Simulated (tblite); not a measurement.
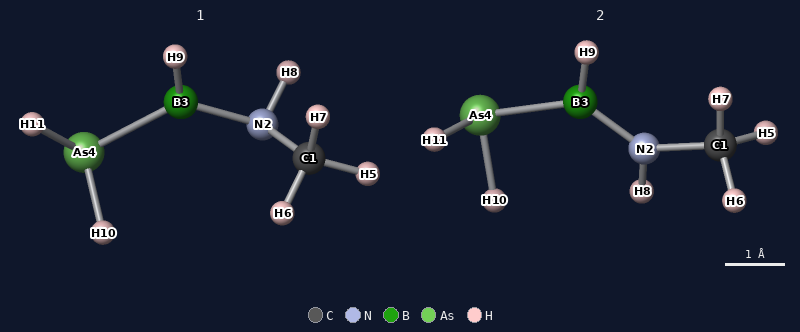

Two geometries of CH$_{7}$AsBN, drawn at one scale. One is the start of a relaxation, the other its converged end. A ball-and-stick model, seen face on.

Level of theory: GFN2-xTB geometry optimisation, gas phase (tblite). 

Which one is relaxed?

Structure 2 is the relaxed one. The energy falls by 132.5 kJ/mol in 105 geometry steps. The atom that moves furthest after the best rigid fit is H8 (2.19 Å). By element the largest moves are H 2.19 Å, N 0.74 Å, As 0.64 Å, C 0.31 Å, B 0.22 Å. Near-neighbour distances that change, for instance: N2–B3 1.548 → 1.377 Å, As4–H11 1.572 → 1.504 Å, As4–H10 1.561 → 1.512 Å, N2–H8 1.038 → 1.013 Å. Bond angles that change, for instance: C1–N2–B3 109.4° → 127.9°, B3–N2–H8 106.0° → 120.5°, H10–As4–H11 93.1° → 89.5°. Among other motions, groups turn about B3–As4 by about 50°. The run took 0.98 s on 1 thread of Intel(R) Xeon(R) Processor @ 2.50GHz, on a shared host.
